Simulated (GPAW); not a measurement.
# P K-edge XANES of PNO (Cc)

Aim: the near-edge shape at the P K edge of PNO (Cc), and what the core hole does to it.

Method: X-ray absorption from dipole matrix elements to empty bands, plane-wave PAW LDA, in GPAW 26.7.0.

### Step 1. Starting point

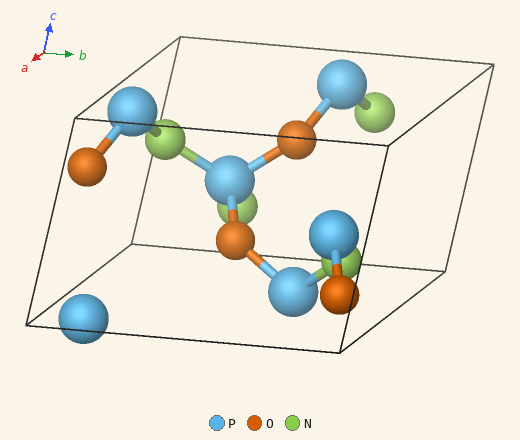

Start, viewed slightly off an axis; phosphorus blue, oxygen orange, nitrogen green. This picture shows the conventional cell, with its axes. Bonds to atoms that aren't drawn are left out. Some periodic images of atoms are drawn too.

### Step 2. Ground state of the crystal

A plain self-consistent run shows whether there is a gap, which decides the set-up of the core-hole run.

Input file scf.py:

```python
import numpy as np
from ase import Atoms
from ase.parallel import parprint, paropen
from gpaw import GPAW, PW, FermiDirac, Mixer, MixerDif, setup_paths
from gpaw.test import gen
setup_paths.insert(0, '.')
gen('P', name='nch1s', xcname='LDA', corehole=(1, 0, 0), write_xml=True)
from gpaw.mpi import world
world.barrier()

atoms = Atoms('P2O2N2',
    cell=[[3.27800225, -3.28611338, 0],
     [3.27800225, 3.28611338, 0],
     [-3.02855186, 0, 3.48886595]],
    scaled_positions=[[0.2695904, 0.98968608, 0.49983291],
     [0.98968608, 0.2695904, 0.99983291],
     [0.11691039, 0.99922248, 0.74979978],
     [0.99922248, 0.11691039, 0.24979978],
     [0.25713527, 0.61745538, 0.25036731],
     [0.61745538, 0.25713527, 0.75036731]],
    pbc=True)
atoms.calc = calc = GPAW(legacy_gpaw=True, mode=PW(500), xc='LDA', setups={0: 'nch1s'},
    kpts={'size': (6, 6, 7), 'gamma': True}, occupations=FermiDirac(0.05),
    charge=0, mixer=Mixer(0.1, 5, 50), maxiter=150,
    convergence={'density': 0.0001}, txt='scf.txt')
energy = atoms.get_potential_energy() + calc.get_reference_energy()
ef = calc.get_fermi_level()
out = dict(energy=energy, fermi=ef, forces=atoms.get_forces().tolist())
parprint(f'all-electron energy {energy:.4f} eV, Fermi level {ef:.4f} eV')
ev = np.array([[calc.get_eigenvalues(k, s) for k in range(len(calc.get_ibz_k_points()))] for s in range(calc.get_number_of_spins())])
out['homo'], out['lumo'], out['counts'] = ev[ev < ef].max(), ev[ev > ef].min(), sorted(set((ev < ef).sum((0, 2)).tolist()))
out['filled'] = (ev[:, 0] < ef).sum(1).tolist()
import json
with paropen('out.json', 'w') as f:
    json.dump(out, f)
```

Command:

```bash
$ OMP_NUM_THREADS=1 mpirun -n 4 gpaw python scf.py
```

Numbers of over 12 decimals in the logs are rounded to 6 here.

Output:

```text
Input parameters:
  convergence: {density: 0.0001}
  kpts: {gamma: True,
         size: (6, 6, 7)}
  maxiter: 150
  mixer: {backend: pulay,
          beta: 0.1,
          method: separate,
          nmaxold: 5,
          weight: 50}
  mode: {ecut: 500.0,
         name: pw}
  occupations: {fixmagmom: False,
                name: fermi-dirac,
                width: 0.05}
  setups: {0: nch1s}

Initialize ...

[... PAW data sets ...]

Reference energy: -25542.776642  # eV

Spin-paired calculation

[... convergence settings ...]
Symmetries present (total): 1
  [... symmetry matrices ...]

252 k-points: 6 x 6 x 7 Monkhorst-Pack grid + [1/12,1/12,0.000000]
128 k-points in the irreducible part of the Brillouin zone
       k-points in crystal coordinates                weights
   0:     0.00000000    0.00000000    0.00000000          1/252
   1:     0.00000000    0.00000000    0.14285714          2/252
   2:     0.00000000    0.00000000    0.28571429          2/252
   3:     0.00000000    0.00000000    0.42857143          2/252
   4:     0.00000000    0.16666667   -0.42857143          2/252
   5:     0.00000000    0.16666667   -0.28571429          2/252
   6:     0.00000000    0.16666667   -0.14285714          2/252
   7:     0.00000000    0.16666667    0.00000000          2/252
   8:     0.00000000    0.16666667    0.14285714          2/252
   9:     0.00000000    0.16666667    0.28571429          2/252
          ...
 127:     0.50000000    0.50000000    0.42857143          2/252

Wave functions: Plane wave expansion
  Cutoff energy: 500.000 eV
  Number of coefficients (min, max): 1888, 1931
  Pulay-stress correction: 0.000000 eV/Ang^3 (de/decut=0.000000)
  Using FFTW library
  Wavefunction extrapolation:
    Improved wavefunction reuse through dual PAW basis

Occupation numbers: Fermi-Dirac:
  width: 0.0500  # eV

Eigensolver
   Davidson(niter=2)

Densities:
  Coarse grid: 24*24*24 grid
  Fine grid: 48*48*48 grid
  Total Charge: 0.000000

Density mixing:
  Method: separate
  Backend: pulay
  Linear mixing parameter: 0.1
  old densities: 5
  Width of damping distribution: 1.1
  Damping of long wavelength oscillations: 50

[... Hamiltonian set-up ...]
Number of atoms: 6
Number of atomic orbitals: 24
Number of bands in calculation: 24
Number of valence electrons: 32
Bands to converge: occupied

... initialized

Initializing position-dependent things.

Density initialized from atomic densities
Creating initial wave functions:
  24 bands from LCAO basis set

            O
               P
        NP
             N

            O

Atomic positions and initial magnetic moments

Positions:
   0 P      2.614141    2.366316    1.743850    ( 0.0000,  0.0000,  0.0000)
   1 P      1.099865   -2.366316    3.488283    ( 0.0000,  0.0000,  0.0000)
   2 O      1.387879    2.899378    2.615951    ( 0.0000,  0.0000,  0.0000)
   3 O      2.902154   -2.899378    0.871518    ( 0.0000,  0.0000,  0.0000)
   4 N      2.108660    1.184053    0.873498    ( 0.0000,  0.0000,  0.0000)
   5 N      0.594384   -1.184053    2.617931    ( 0.0000,  0.0000,  0.0000)

Unit cell:
           periodic     x           y           z      points  spacing
  1. axis:    yes    3.278002   -3.286113    0.000000    24     0.1648
  2. axis:    yes    3.278002    3.286113    0.000000    24     0.1648
  3. axis:    yes   -3.028552    0.000000    3.488866    24     0.1454

  Lengths:   4.641534   4.641534   4.619990
  Angles:  117.578149 117.578149  90.141598

Effective grid spacing dv^(1/3) = 0.1758

iter:   1   -52.911146
iter:   2   -50.354075   -1.04  -0.70
iter:   3   -47.216735   -0.76  -0.80
iter:   4   -47.206032   -1.83  -1.25
iter:   5   -47.164980   -2.28  -1.45
iter:   6   -47.161178   -2.83  -2.09
iter:   7   -47.154494c  -3.62  -2.18
iter:   8   -47.157300c  -3.17  -2.54
iter:   9   -47.153024c  -3.56  -2.42
iter:  10   -47.153005c  -5.63  -3.27
iter:  11   -47.153012c  -5.13  -3.35
iter:  12   -47.152974c  -5.69  -3.44
iter:  13   -47.152978c  -6.24  -3.77
iter:  14   -47.152973c  -6.59  -3.87
iter:  15   -47.152973c  -7.46c -4.51c

Converged after 15 iterations.

Dipole moment: (-4.559711, -0.000000, 0.014496) |e|*Ang

Energy contributions relative to reference atoms: (reference = -25542.776642)

Kinetic:        +36.884434
Potential:      -25.940590
External:        +0.000000
XC:             -57.812082
Entropy (-ST):   -0.000000
Local:           -0.284736
SIC:             +0.000000
--------------------------
Free energy:    -47.152973
Extrapolated:   -47.152973

Showing only first 2 kpts
 Kpt  Band  Eigenvalues  Occupancy
  0    14      2.39946    2.00000
  0    15      2.44626    2.00000
  0    16      7.96962    0.00000
  0    17      8.40625    0.00000

  1    14      2.29707    2.00000
  1    15      2.37642    2.00000
  1    16      8.27597    0.00000
  1    17      8.86804    0.00000

Fermi level: 4.05848

Gap: 4.981 eV
Transition (v -> c):
  (s=0, k=124, n=15, [0.50, 0.50, 0.00]) -> (s=0, k=0, n=16, [0.00, 0.00, 0.00])
Direct/indirect transitions are different
Direct gap: 5.523 eV
Transition at: (s=0, k=0, n=15, [0.00, 0.00, 0.00])

Forces in eV/Ang:
  0 P    -0.01024    0.05492   -0.00620
  1 P    -0.01024   -0.05492   -0.00620
  2 O    -0.20778   -0.19005   -0.00608
  3 O    -0.20778    0.19005   -0.00608
  4 N     0.21457   -0.23607    0.01213
  5 N     0.21457    0.23607    0.01213
Scalar-relativistic atomic LDA calculation for P (Phosphorus, Z=15)
Core hole in 1s state (1s occupation: 2.0)
450 radial gridpoints.
|------------------------------------------------|
|------------------------------------------------|
[... the atom generator's iteration count ...]

Energy contributions:
-------------------------
Kinetic:     +341.479749
XC:           -21.839194
Potential:   -660.402537
-------------------------
Total:       -340.761981

state      eigenvalue         ekin         rmax
-----------------------------------------------
1s^2.0 :   -76.281580   106.327718        0.068
2s^2.0 :    -6.362337    15.621703        0.420
2p^6.0 :    -4.575935    14.804944        0.354
3s^2.0 :    -0.515028     2.181743        1.565
3p^3.0 :    -0.205646     1.462587        1.827
-----------------------------------------------
(units: Bohr and Hartree)

Generating PAW setup
Kinetic energy of the core from tauc = 333.550059
Cutoffs:
rc(s)=1.800
rc(p)=1.800
rc(d)=1.800
rc(vbar)=1.620
rc(comp)=1.800
rc(nct)=1.800

Kinetic energy of the core states: 332.728503
Charge: 0.0
Core electrons: 10.0
Valence electrons: 5.0
Pseudo-core charge: 0.181656
Shape function alpha=3.086
Pseudo-electron charge 5.454854
state    eigenvalue         norm
--------------------------------
3s(2) :    -0.515028     1.126397
*s    :     0.484972
3p(3) :    -0.205646     1.006802
*p    :     0.794354
*d    :     0.000000
--------------------------------

Diagonalizing with gridspacing h=0.050

state   all-electron     PAW
-------------------------------
3s:      -0.515028    -0.515337
3p:      -0.205646    -0.205904
*d:                    0.038554
*f:                    0.072541
-------------------------------
all-electron energy -25589.9296 eV, Fermi level 4.0585 eV
```

Run time: 26 s. Hardware: 4 MPI ranks of Arm Neoverse V2, shared host; peak memory 0.23 GiB; 1.7 min of CPU time.

The mesh shows a gap of 4.98 eV, so the hole is first treated in a charged cell, without the excited electron.

### Step 3. Spectrum without a core hole, P atom 1

Without a hole the spectrum is the empty density of states of the right symmetry on the absorber, weighted by matrix elements. It needs only the small cell and serves as the baseline. The data set with a hole of occupation 0 only carries the core orbital.

The absorber has 2 N at 1.55 Å and 2 O at 1.60 Å (tetrahedral, site symmetry 1).

Input file xas.py:

```python
import numpy as np
from ase import Atoms
from ase.parallel import parprint, paropen
from gpaw import GPAW, PW, FermiDirac, Mixer, MixerDif, setup_paths
from gpaw.test import gen
setup_paths.insert(0, '.')
gen('P', name='nch1s', xcname='LDA', corehole=(1, 0, 0), write_xml=True)
from gpaw.mpi import world
world.barrier()

atoms = Atoms('P2O2N2',
    cell=[[3.27800225, -3.28611338, 0],
     [3.27800225, 3.28611338, 0],
     [-3.02855186, 0, 3.48886595]],
    scaled_positions=[[0.2695904, 0.98968608, 0.49983291],
     [0.98968608, 0.2695904, 0.99983291],
     [0.11691039, 0.99922248, 0.74979978],
     [0.99922248, 0.11691039, 0.24979978],
     [0.25713527, 0.61745538, 0.25036731],
     [0.61745538, 0.25713527, 0.75036731]],
    pbc=True)
atoms.calc = calc = GPAW(legacy_gpaw=True, mode=PW(500), xc='LDA', setups={0: 'nch1s'},
    kpts={'size': (6, 6, 7), 'gamma': True}, occupations=FermiDirac(0.02),
    charge=0, mixer=Mixer(0.1, 5, 50), maxiter=150,
    convergence={'density': 0.0001}, txt='scf.txt')
energy = atoms.get_potential_energy() + calc.get_reference_energy()
ef = calc.get_fermi_level()
out = dict(energy=energy, fermi=ef, forces=atoms.get_forces().tolist())
parprint(f'all-electron energy {energy:.4f} eV, Fermi level {ef:.4f} eV')
ev = np.array([[calc.get_eigenvalues(k, s) for k in range(len(calc.get_ibz_k_points()))] for s in range(calc.get_number_of_spins())])
out['homo'], out['lumo'], out['counts'] = ev[ev < ef].max(), ev[ev > ef].min(), sorted(set((ev < ef).sum((0, 2)).tolist()))
out['filled'] = (ev[:, 0] < ef).sum(1).tolist()

from ase.units import Ha
from gpaw.xas import dipole_matrix_elements
nb = int(calc.get_number_of_electrons() / 2) + 48
top, nb = nb, nb + 8 + nb // 12
nscf = calc.fixed_density(kpts={'size': (4, 4, 4), 'gamma': True}, nbands=nb,
    convergence={'bands': top, 'eigenstates': 1e-5}, maxiter=60, txt='nscf.txt')
cell = atoms.cell.array
ops = [cell.T @ U.T @ np.linalg.inv(cell.T) for U in nscf.wfs.kd.symmetry.op_scc]
filled = [16]  # bands filled in the ground state, by spin
E = np.arange(-25, 34, 0.1)
fwhm = np.interp(E, [4, 25], [0.9, 3.5])
Y, X, zero, highest = 0, 0, 1e9, 1e9
for spin in range(nscf.get_number_of_spins()):
    wfs = nscf.wfs
    A = dipole_matrix_elements(wfs.setups[0])
    eps = np.zeros((wfs.kd.nibzkpts, nb))
    d = np.zeros((3, A.shape[1], wfs.kd.nibzkpts, nb), complex)
    for kpt in wfs.kpt_u:
        if kpt.s == spin and 0 in kpt.P_ani:
            eps[kpt.k] = kpt.eps_n * Ha
            d[:, :, kpt.k] = (kpt.weight * wfs.nspins / 2) ** 0.5 * np.inner(A, kpt.P_ani[0])
    world.sum(eps)
    world.sum(d)
    T = np.einsum('amkn,bmkn->abkn', d, d.conj()).real
    T = sum(np.einsum('ai,ijkn,bj->abkn', R, T, R) for R in ops) / len(ops)
    empty = np.ones_like(eps, bool) & (np.arange(nb) >= filled[spin])
    zero, highest = min(zero, eps[empty].min()), min(highest, eps[:, top - 1].min())
    lines = [(eps, T, empty)] if spin == 0 else lines + [(eps, T, empty)]
for eps, T, empty in lines:
    f = np.einsum('aakn->akn', T).reshape(3, -1)
    x = eps.ravel() - zero
    w = np.interp(x, E, fwhm) / 2.35482
    g = np.exp(-0.5 * ((E[:, None] - x) / w) ** 2) / (w * (2 * np.pi) ** 0.5)
    Y = Y + (f * empty.ravel()) @ g.T
    X = X + (f * ~empty.ravel()) @ g.T
out.update(E=E.round(2).tolist(), xas=Y.tolist(), xes=X.tolist(), zero=zero, valid=highest - zero, nk=len(eps), nb=nb)
for i in range(0, len(E), 10):
    parprint(f'{E[i]:7.2f}', *(f'{v:10.3e}' for v in Y[:, i]))
import json
with paropen('out.json', 'w') as f:
    json.dump(out, f)
```

Command:

```bash
$ OMP_NUM_THREADS=1 mpirun -n 4 gpaw python xas.py
```

Output:

```text
Input parameters:
  convergence: {density: 0.0001}
  kpts: {gamma: True,
         size: (6, 6, 7)}
  maxiter: 150
  mixer: {backend: pulay,
          beta: 0.1,
          method: separate,
          nmaxold: 5,
          weight: 50}
  mode: {ecut: 500.0,
         name: pw}
  occupations: {fixmagmom: False,
                name: fermi-dirac,
                width: 0.02}
  setups: {0: nch1s}

Initialize ...

[...]
*p    :     0.794354
*d    :     0.000000
--------------------------------

Diagonalizing with gridspacing h=0.050

state   all-electron     PAW
-------------------------------
3s:      -0.515028    -0.515337
3p:      -0.205646    -0.205904
*d:                    0.038554
*f:                    0.072541
-------------------------------
all-electron energy -25589.9296 eV, Fermi level 3.7585 eV
[...]
32.00  2.616e-06  2.362e-06  3.104e-06
  33.00  2.601e-06  2.291e-06  3.185e-06
[key lines of the parts left out:]
Converged after 15 iterations.
Dipole moment: (-4.559711, -0.000000, 0.014496) |e|*Ang
Free energy:    -47.152973
Fermi level: 3.75848
```

It took 41 s on 4 MPI ranks; peak memory 0.3 GiB.

The P K spectrum, P atom 1, no core hole (energy from the lowest empty level; intensity scaled to a mean of 1 over the first 20 eV; polarised curves are means over the symmetry-equivalent atoms):

```tsv
E (eV)	isotropic	ε ∥ x	ε ∥ y	ε ∥ z
-2.0	0.00	0.00	0.00	0.00
-0.5	0.04	0.03	0.01	0.07
1.0	1.57	1.57	1.37	1.77
2.5	1.46	1.38	1.68	1.31
4.0	1.14	1.26	1.21	0.95
5.5	1.05	1.04	1.11	1.00
7.0	1.35	1.00	1.05	2.00
8.5	0.82	0.86	0.87	0.74
10.0	0.70	0.56	0.57	0.97
11.5	0.59	0.62	0.59	0.56
13.0	0.65	0.77	0.73	0.44
14.5	0.87	0.95	0.93	0.72
16.0	0.94	0.98	0.95	0.89
17.5	0.91	1.00	0.97	0.78
19.0	0.97	1.04	1.02	0.85
20.5	1.09	1.11	1.10	1.04
22.0	1.18	1.20	1.16	1.19
23.5	1.07	1.07	1.06	1.07
25.0	0.80	0.78	0.81	0.82
26.5	0.64	0.63	0.67	0.61
28.0	0.58	0.58	0.61	0.53
29.5	0.52	0.53	0.52	0.53
```

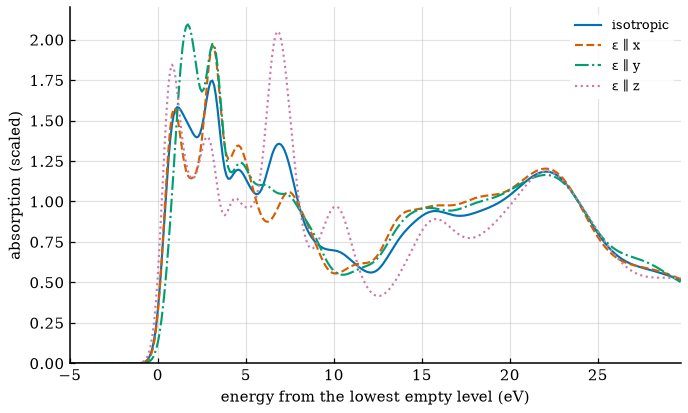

The P K edge, P atom 1, no core hole: main maxima at 1.1, 3.1 and 6.9 eV.

Main maxima below 24 eV (height): 1.1 eV (1.58), 3.1 eV (1.75), 4.6 eV (1.20), 6.9 eV (1.36) and 22.1 eV (1.18). A K edge sees empty p states on the absorber.

The same matrix elements for filled bands give the P K emission of P atom 1 (ground-state approximation; energy from the lowest empty level, largest value 1):

```tsv
E (eV)	emission
-24.0	0.01
-22.5	0.04
-21.0	0.17
-19.5	0.13
-18.0	0.04
-16.5	0.21
-15.0	0.26
-13.5	0.69
-12.0	0.54
-10.5	0.10
-9.0	0.21
-7.5	0.10
-6.0	0.14
-4.5	0.00
-3.0	0.00
-1.5	0.00
0.0	0.00
1.5	0.00
3.0	0.00
```

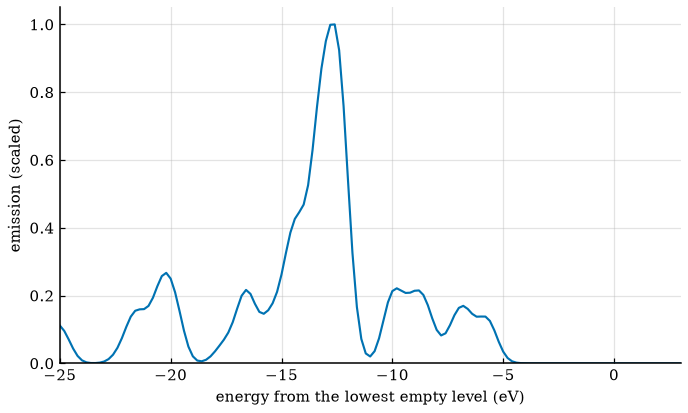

X-ray emission from the filled bands.

Emission maxima: -20.2 eV (0.27), -16.6 eV (0.22), -12.6 eV (1.00), -9.8 eV (0.22) and -6.8 eV (0.17).

### Step 4. Supercell without a hole, the energy reference

The photon energy needs a difference of total energies, so the cell and mesh of the coming hole run are first run without a hole.

Input file scf.py:

```python
import numpy as np
from ase import Atoms
from ase.parallel import parprint, paropen
from gpaw import GPAW, PW, FermiDirac, Mixer, MixerDif, setup_paths
from gpaw.test import gen
setup_paths.insert(0, '.')
gen('P', name='nch1s', xcname='LDA', corehole=(1, 0, 0), write_xml=True)
from gpaw.mpi import world
world.barrier()

atoms = Atoms('P8O8N8',
    cell=[[0, 6.57222676, 0],
     [-0.49890079, 0, -6.97773191],
     [-6.30655411, -3.28611338, 3.48886595]],
    scaled_positions=[[0.17018695, 0.56022265, 0.62027822],
     [0.92018695, 0.81022265, 0.12027821],
     [0.67018695, 0.06022265, 0.62027822],
     [0.42018695, 0.31022265, 0.12027821],
     [0.57509127, 0.43522265, 0.87027822],
     [0.32509127, 0.68522265, 0.37027822],
     [0.07509127, 0.93522265, 0.87027822],
     [0.82509127, 0.18522265, 0.37027822],
     [0.34957277, 0.53351684, 0.81683346],
     [0.09957277, 0.78351684, 0.31683345],
     [0.84957277, 0.03351684, 0.81683346],
     [0.59957277, 0.28351684, 0.31683345],
     [0.34226068, 0.65851684, 0.56683346],
     [0.09226068, 0.90851684, 0.06683345],
     [0.84226068, 0.15851684, 0.56683346],
     [0.59226068, 0.40851684, 0.06683345],
     [0.02410422, 0.71876051, 0.68788833],
     [0.77410422, 0.96876051, 0.18788833],
     [0.52410422, 0.21876051, 0.68788833],
     [0.27410422, 0.46876051, 0.18788833],
     [0.78878411, 0.59376051, 0.93788833],
     [0.53878411, 0.84376051, 0.43788833],
     [0.28878411, 0.09376051, 0.93788833],
     [0.03878411, 0.34376051, 0.43788833]],
    pbc=True)
atoms.calc = calc = GPAW(legacy_gpaw=True, mode=PW(500), xc='LDA', setups={0: 'nch1s'},
    kpts={'size': (2, 2, 2), 'gamma': True}, occupations=FermiDirac(0.02),
    charge=0, mixer=Mixer(0.1, 5, 50), maxiter=150,
    convergence={'density': 0.0001}, txt='scf.txt')
energy = atoms.get_potential_energy() + calc.get_reference_energy()
ef = calc.get_fermi_level()
out = dict(energy=energy, fermi=ef, forces=atoms.get_forces().tolist())
parprint(f'all-electron energy {energy:.4f} eV, Fermi level {ef:.4f} eV')
ev = np.array([[calc.get_eigenvalues(k, s) for k in range(len(calc.get_ibz_k_points()))] for s in range(calc.get_number_of_spins())])
out['homo'], out['lumo'], out['counts'] = ev[ev < ef].max(), ev[ev > ef].min(), sorted(set((ev < ef).sum((0, 2)).tolist()))
out['filled'] = (ev[:, 0] < ef).sum(1).tolist()
import json
with paropen('out.json', 'w') as f:
    json.dump(out, f)
```

Command:

```bash
$ OMP_NUM_THREADS=1 mpirun -n 4 gpaw python scf.py
```

Output:

```text
Input parameters:
  convergence: {density: 0.0001}
  kpts: {gamma: True,
         size: (2, 2, 2)}
  maxiter: 150
  mixer: {backend: pulay,
          beta: 0.1,
          method: separate,
          nmaxold: 5,
          weight: 50}
  mode: {ecut: 500.0,
         name: pw}
  occupations: {fixmagmom: False,
                name: fermi-dirac,
                width: 0.02}
  setups: {0: nch1s}

Initialize ...

[...]
3s(2) :    -0.515028     1.126397
*s    :     0.484972
3p(3) :    -0.205646     1.006802
*p    :     0.794354
*d    :     0.000000
--------------------------------

Diagonalizing with gridspacing h=0.050

state   all-electron     PAW
-------------------------------
3s:      -0.515028    -0.515337
3p:      -0.205646    -0.205904
*d:                    0.038554
*f:                    0.072541
-------------------------------
all-electron energy -102359.7282 eV, Fermi level 3.8073 eV
[key lines of the parts left out:]
Converged after 19 iterations.
Dipole moment: (-0.419654, -21.066869, 0.113226) |e|*Ang
Free energy:   -188.621640
Fermi level: 3.80733
```

Wall time 47 s (4 MPI ranks); peak memory 0.39 GiB.

Reference energy: -102359.728 eV with the cores included.

(Part 1 of 3 ends here.)

[Banner, clock and machine lines of the logs are left out without a mark of their own.]

[Logs are printed without paths, hosts, clocks, repeated set-up lines and the standing remarks that a program may print on its own settings, such as how far it seeks lower states.]

[Hosts, paths, dates, database ids (printed as entryN), source tags and the programs' standing remarks are cut or masked in the printed files.]

[Lists of maxima count a maximum above −3 eV only where it reaches 4 % of the highest in the window and stands out from its surroundings by 2 % of it (1.5 % where it reaches 55 %); shoulders and weaker maxima are passed over, and of the rest the first, up to two pre-edge ones and the few strongest are named.]
